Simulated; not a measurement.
PH: single-point calculation

- system: PH, multiplicity 3, SMILES [PH]
- method: PBE0/def2-TZVPP, UKS, dispersion D4

The geometry was optimised with PBE0/def2-SVP.

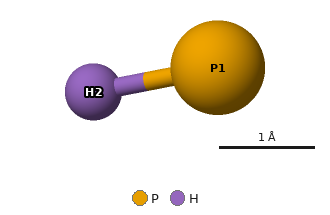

The structure as given in the input (ball-and-stick view, seen at a tilt; atoms are numbered from 1 in the order of the input). Bond lengths as drawn: H–P 1.44 Å.

### Input file
```yaml
basis:
  gaussian:
    orbitals: def2-TZVPP
crystal:
  periodic: [false, false, false]
  atoms:
    - {symbol: P, position_ang: [0.000000, 0.000000, -0.019184]}
    - {symbol: H, position_ang: [-0.000000, -0.000000, 1.418254]}
magnetization:
  spin_polarized: true
  initial_magnetization: 2
hamiltonian:
  xc: pbe0
  dispersion: d4
```

Machine: 1 thread of Arm Neoverse V1, 24 GiB of memory available, shared host.

Run as:
```bash
dft run run.yaml --threads 1 --pin off --max-ram 3480MiB --events-out events.jsonl --progress --plain --runs-dir runs
```

### Output
```
Functional definition: PBE0
  name "PBE0"
  parameter a = 0.25
  parameter kappa = 0.804
  parameter beta = 0.06672455060314922
  exchange = (1 - a)*pbe_x(kappa = kappa, mu = beta*pi^2/3) + a*exact_x
  correlation = pbe_c(beta = beta)
359 factors; their error is unknown
mean field evaluation 1: about -9299.3925 eV, gradient 5.2e0 eV
mean field evaluation 2: about -9299.5673 eV, gradient 2.5e0 eV
mean field evaluation 4: about -9299.6005 eV, gradient 1.7e-1 eV
mean field evaluation 8: about -9299.6029 eV, gradient 5.3e-3 eV
mean field -9299.60286468 eV, -341.7541017797 hartree, gradient 5.5e-5 eV, S^2 2.009246; 0 other end points of the search recorded, 0 dependent functions left out
reference -9299.60288599 eV, -341.7541025630 hartree; 9, 7 occupied and 47, 49 virtual orbitals, 359 factors
Total energy: -9299.60830168 eV, -341.7543015860 hartree
```

### Key numbers

- outcome: converged
- total energy: −341.754302 hartree
- SCF energy: −341.754103 hartree
- dispersion energy: −0.000199 hartree
- basis functions: 56
- ⟨S²⟩: 2.009
- SCF solution under orbital rotations: stable
- wall time: 0.62 s
- peak memory: 0.084 GiB
